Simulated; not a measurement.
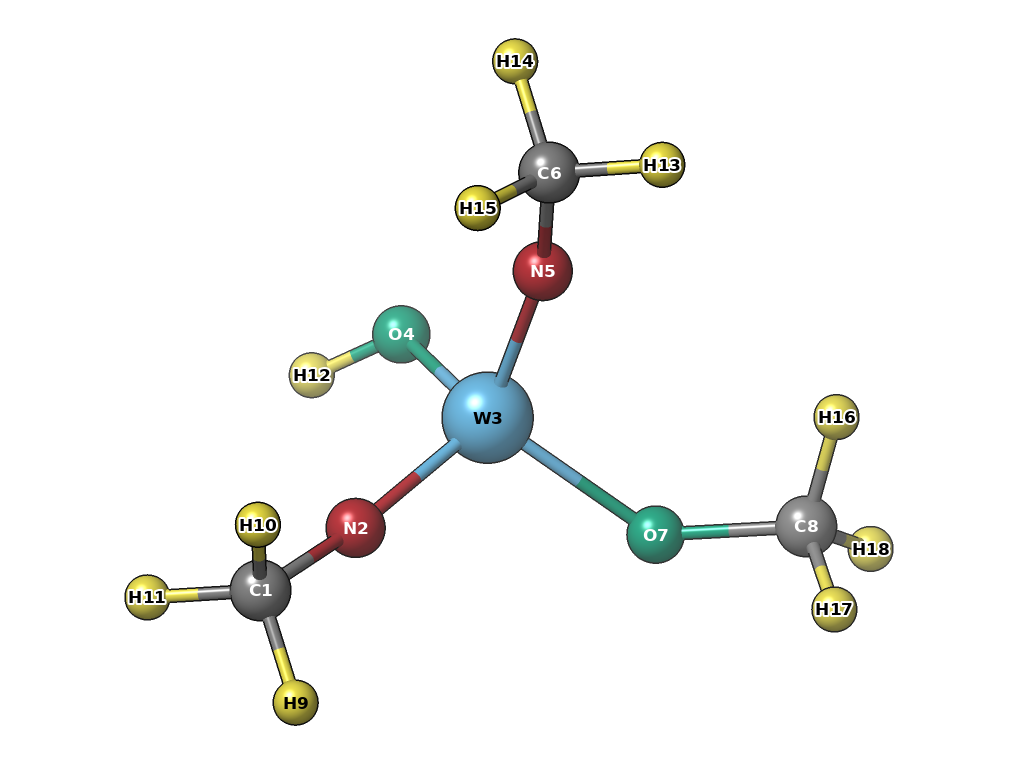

Source: calculation with the program.

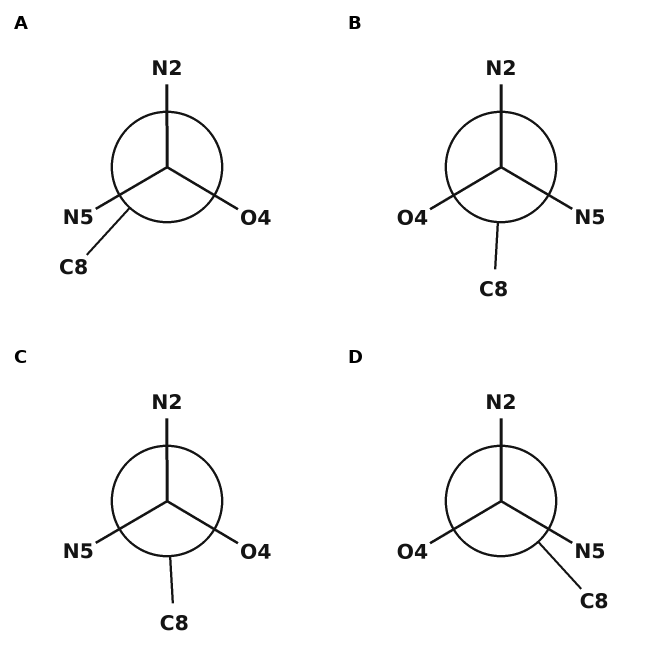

Depth is shown by fading: the farther an atom, the more it takes the colour of the background. Bonds that would overlap in a projection are set slightly apart. The species has charge +1 and is a spin doublet. Geometry: the geometry of the neutral molecule. Other spin states may lie lower.

Question: Which Newman projection shows the view along W3–O7, with W3 in front?

Answer: A. The torsion angle O4–W3–O7–C8 is 116°, anticlinal.

Cost: the PBE-D4/def2-TZVPP run behind this (18 atoms in its input) took 9 s of wall time on one NVIDIA H100 GPU, with 4 threads of AMD EPYC 7R13. The host and GPU were shared, and the program was a development build.
